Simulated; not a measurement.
## Two runs on Be

System: Be (1 atom in the cell).
Method of run 1: DFT PBE, scalar-relativistic, plane waves, PAW, no spin polarisation.

The structure was built on a prototype by a generator; it need not be a known phase. Text and figures count atoms from 1; the logs count them from 0 in places.

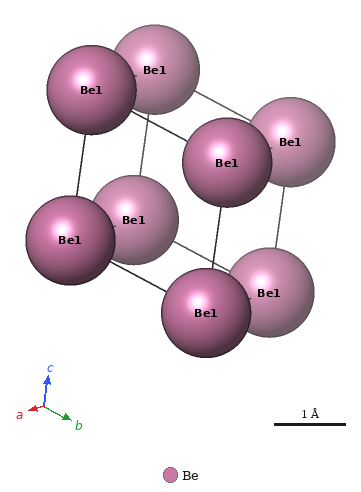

Figure 1. The structure (spheres-only view of the cell of the calculation, seen slightly off an axis; atoms are numbered from 1 in the order of the input).

**Input file, run 1**
```yaml
crystal:
  lattice:
    - [-1.2541827048, 1.2541827048, 1.2541827048]
    - [1.2541827048, -1.2541827048, 1.2541827048]
    - [1.2541827048, 1.2541827048, -1.2541827048]
  atoms:
    - { symbol: Be, position: [0.0, 0.0, 0.0] }
basis:
  ecutwfc: 600
  ecutrho_ratio: 5
kpoints:
  mp_grid: { grid: [10, 10, 10] }
hamiltonian:
  xc: pbe
scf:
  occupations: { method: gaussian, width: 0.05 }
output:
  forces: true
  stress: true
  eigenvalues: true
```

Hardware: 4 threads of an Arm (aarch64) CPU, shared host.

**Output, shortened to warnings, some set-up lines, iterations and results (run 1)**
```
Basis set: ecut = 600 eV, 249 PW (Γ), exchange–correlation on 40×40×40 points (8 copies of the dense FFT grid, shifted against one another)
Symmetry: 48 space group operations
k-points: 47 of 1000
Initial density: superposition of atomic densities (neutral atoms: chi_scale 0, normalization atom), corrected by the library's trained network
[...]
SCF iter   1: F=—  HF=-92.654732 eV  |F-HF|=—  |Δ(HF+E_count)|=         —  Δρ=4.78e-4  dr2=5.41e-6  ethr=1.77e-3  ⟨swp⟩=4.4  Hψ=2187  notcnv=0
SCF iter   2: F=—  HF=-92.654726 eV  |F-HF|=—  |Δ(HF+E_count)|=   5.88e-6  Δρ=2.45e-4  dr2=1.44e-6  ethr=2.70e-7  ⟨swp⟩=1.9  Hψ=654  notcnv=0
SCF iter   3: F=-92.654711 eV  HF=-92.654711 eV  |F-HF|=4.97e-11  |Δ(HF+E_count)|=   1.51e-5  Δρ=5.02e-6  dr2=6.52e-10  ethr=7.22e-8  ⟨swp⟩=2.0  Hψ=298  notcnv=0
SCF iter   4: F=-92.654711 eV  HF=-92.654711 eV  |F-HF|=8.43e-11  |Δ(HF+E_count)|=  1.82e-11  Δρ=1.77e-6  dr2=7.63e-11  ethr=3.26e-11  ⟨swp⟩=1.0  Hψ=251  notcnv=0
SCF iter   5: F=-92.654711 eV  HF=-92.654711 eV  |F-HF|=2.84e-14  |Δ(HF+E_count)|=  8.67e-11  Δρ=1.60e-8  dr2=9.03e-15  ethr=3.81e-12  ⟨swp⟩=1.8  Hψ=289  notcnv=0
SCF iter   6: F=-92.654711 eV  HF=-92.654711 eV  |F-HF|=2.84e-14  |Δ(HF+E_count)|=  1.71e-13  Δρ=5.00e-10  dr2=5.98e-18  ethr=1.00e-12  ⟨swp⟩=1.0  Hψ=580  notcnv=0
SCF 1 converged in 6 iterations: F = -92.654711 eV  dr2 = 5.98e-18
SCF converged after 6 iterations
Free energy (F): -92.654711 eV
Harris-Foulkes:  -92.654711 eV  (|F-HF|=2.84e-14)
Internal energy: -92.654407 eV  (E = F + TS)
E sigma→0 (E₀):  -92.654559 eV
Entropy (-TS):   -0.000305 eV (-0.305 meV/atom)
Fermi energy:    8.817152 eV
--- Per-component energies (eV) ---
  E_band       = 6.267818
  E_kinetic    = 21.185270
  E_local      = 2.979618  (includes V_loc(G=0)·N_el)
  E_nonlocal   = 4.284301
  E_hartree    = 0.019171
  E_xc         = -19.793322
  E_vxc        = -20.819829  (∫ρ·V_xc dr)
  E_paw        = -59.546320  (= ΣΔE_a)
  E_vpaw       = -1.399883  (= ΣTr[D̂ρ^β])
  E_aug_tail   = 0.000000  (compensation charges beyond the density's cutoff)
  E_ewald      = -41.783124
  E_smearing   = -0.000305  (= −TS)
  E_closure    = 0.000000  (closes the sum)
  Σ components = -92.654711   (vs F -92.654711, Δ=0.00e0)
--- Forces (eV/Å), atoms counted from 1 ---
  atom   1  Be     0.00000000    -0.00000000    -0.00000000
  max |Σ_I F_I| component: 9.24e-33 eV/Å
--- Stress (GPa, compression-positive) ---
       -1.063875      -0.000000      -0.000000
       -0.000000      -1.063875      -0.000000
       -0.000000       0.000000      -1.063875
  P = ⅓ Tr σ = -1.0639 GPa (-10.639 kbar)
```

The input of run 2 differs as follows (lines with − go, lines with + come):
```diff
-    - [-1.2541827048, 1.2541827048, 1.2541827048]
-    - [1.2541827048, -1.2541827048, 1.2541827048]
-    - [1.2541827048, 1.2541827048, -1.2541827048]
+    - [-1.2676664736, 1.2676664736, 1.2676664736]
+    - [1.2676664736, -1.2676664736, 1.2676664736]
+    - [1.2676664736, 1.2676664736, -1.2676664736]
```

Predict how the results change.

With the same functional and potentials, run 2 lies 4.7 meV per atom higher. The pressure goes from −1.06 to −4.74 GPa. The volume per atom goes from 7.89 to 8.15 Å³. The cell is scaled evenly with the atoms at fixed fractional positions, so −ΔP/Δ ln V estimates the bulk modulus midway between the two volumes: about 110 GPa. The number of SCF iterations is the same.

**Output, shortened to warnings, some set-up lines, iterations and results (run 2)**
```
Basis set: ecut = 600 eV, 249 PW (Γ), exchange–correlation on 40×40×40 points (8 copies of the dense FFT grid, shifted against one another)
Symmetry: 48 space group operations
k-points: 47 of 1000
Initial density: superposition of atomic densities (neutral atoms: chi_scale 0, normalization atom), corrected by the library's trained network
[...]
SCF iter   1: F=—  HF=-92.650013 eV  |F-HF|=—  |Δ(HF+E_count)|=         —  Δρ=4.39e-4  dr2=4.55e-6  ethr=1.77e-3  ⟨swp⟩=4.6  Hψ=2234  notcnv=0
SCF iter   2: F=—  HF=-92.650000 eV  |F-HF|=—  |Δ(HF+E_count)|=   1.34e-5  Δρ=2.25e-4  dr2=1.25e-6  ethr=2.28e-7  ⟨swp⟩=1.9  Hψ=652  notcnv=0
SCF iter   3: F=-92.649986 eV  HF=-92.649986 eV  |F-HF|=3.90e-10  |Δ(HF+E_count)|=   1.35e-5  Δρ=5.91e-6  dr2=1.02e-9  ethr=6.25e-8  ⟨swp⟩=2.0  Hψ=298  notcnv=0
SCF iter   4: F=-92.649986 eV  HF=-92.649986 eV  |F-HF|=1.37e-10  |Δ(HF+E_count)|=  2.87e-10  Δρ=2.20e-6  dr2=1.27e-10  ethr=5.09e-11  ⟨swp⟩=1.0  Hψ=251  notcnv=0
SCF iter   5: F=-92.649986 eV  HF=-92.649986 eV  |F-HF|=0.00e0  |Δ(HF+E_count)|=  1.40e-10  Δρ=1.46e-8  dr2=5.65e-15  ethr=6.34e-12  ⟨swp⟩=1.0  Hψ=252  notcnv=0
SCF iter   6: F=-92.649986 eV  HF=-92.649986 eV  |F-HF|=5.68e-14  |Δ(HF+E_count)|=  1.71e-13  Δρ=2.74e-9  dr2=2.53e-16  ethr=1.00e-12  ⟨swp⟩=1.0  Hψ=580  notcnv=0
SCF 1 converged in 6 iterations: F = -92.649986 eV  dr2 = 2.53e-16
SCF converged after 6 iterations
Free energy (F): -92.649986 eV
Harris-Foulkes:  -92.649986 eV  (|F-HF|=5.68e-14)
Internal energy: -92.649682 eV  (E = F + TS)
E sigma→0 (E₀):  -92.649834 eV
Entropy (-TS):   -0.000305 eV (-0.305 meV/atom)
Fermi energy:    8.521752 eV
--- Per-component energies (eV) ---
  E_band       = 5.866858
  E_kinetic    = 20.764483
  E_local      = 2.846665  (includes V_loc(G=0)·N_el)
  E_nonlocal   = 4.215910
  E_hartree    = 0.017195
  E_xc         = -19.637733
  E_vxc        = -20.618881  (∫ρ·V_xc dr)
  E_paw        = -59.517511  (= ΣΔE_a)
  E_vpaw       = -1.375709  (= ΣTr[D̂ρ^β])
  E_aug_tail   = 0.000000  (compensation charges beyond the density's cutoff)
  E_ewald      = -41.338690
  E_smearing   = -0.000305  (= −TS)
  E_closure    = 0.000000  (closes the sum)
  Σ components = -92.649986   (vs F -92.649986, Δ=0.00e0)
--- Forces (eV/Å), atoms counted from 1 ---
  atom   1  Be     0.00000000     0.00000000     0.00000000
  max |Σ_I F_I| component: 1.35e-33 eV/Å
--- Stress (GPa, compression-positive) ---
       -4.735776      -0.000000       0.000000
       -0.000000      -4.735776       0.000000
       -0.000000       0.000000      -4.735776
  P = ⅓ Tr σ = -4.7358 GPa (-47.358 kbar)
```

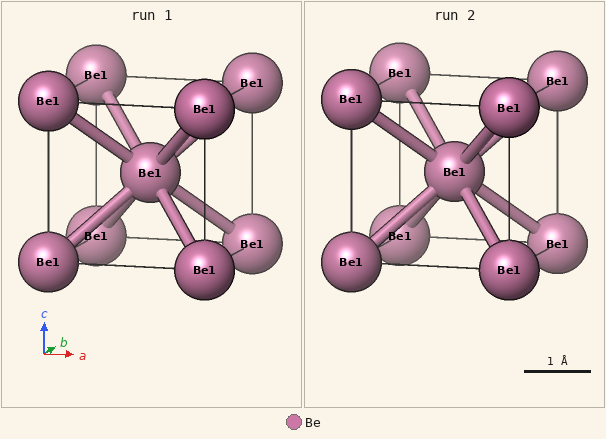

Figure 2. The two input geometries at one scale (ball-and-stick view of the cell 2 times as large as that of the calculation, set on its symmetry axes, seen slightly off an axis). The atoms keep their places relative to the cell (all moves are under 0.005 Å). The volume changes by +3.3 %, with a = b = c 2.508 → 2.535 Å (+1.1 %). Among the contacts that change: Be1–Be1 2.172 → 2.196 Å.

**The two runs side by side**

| quantity | run 1 | run 2 |
| --- | --- | --- |
| outcome | converged | converged |
| free energy per atom (eV) | −92.6547 | −92.6500 |
| gap on the mesh (eV) | 0.00 | 0.00 |
| pressure (GPa) | −1.06 | −4.74 |
| volume per atom (Å³) | 7.89 | 8.15 |
| largest force (eV/Å) | 0.000 | 0.000 |
| SCF iterations | 6 | 6 |
| irreducible k-points | 47 | 47 |
| plane waves at Γ | 249 | 249 |

Cost: two timed runs behind this (PBE single point) took 0.22 s of wall time each, on 4 threads (processor not recorded). The program was a development build.
